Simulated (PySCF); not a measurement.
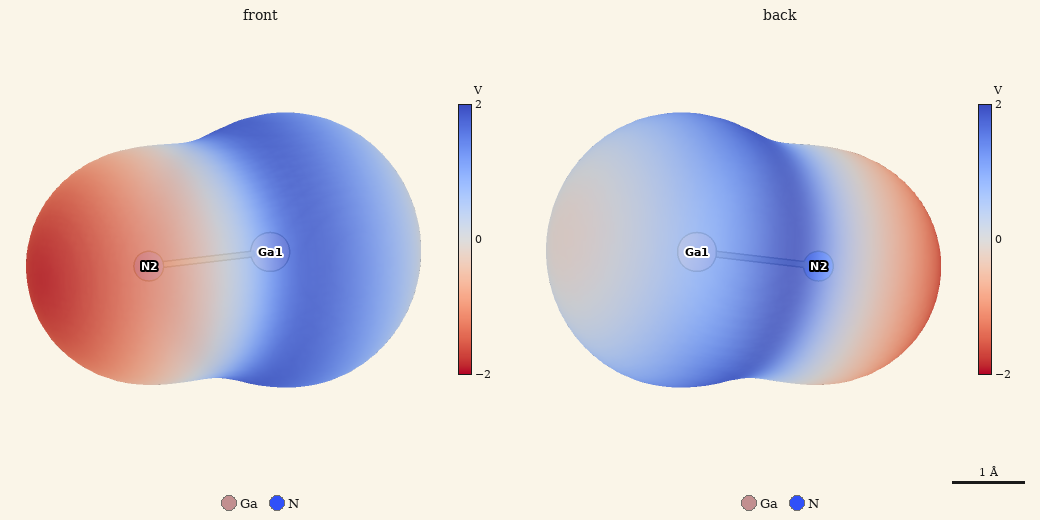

*GaN (triplet). The molecular electrostatic potential painted on the density surface at 0.002 e/bohr³, seen from the front and from behind; the colour scale runs from red (negative) to blue (positive).*

Method: PBE0/cc-pVDZ(-PP), non-relativistic Hamiltonian with scalar-relativistic core potentials where named, at a bond length of 2.026 Å in PySCF.

### Describe the electrostatic potential map.

The most negative region (about −1.9 V) lies over N2, the most positive (about +1.8 V) over Ga1. N2 is a likely acceptor of a hydrogen bond.
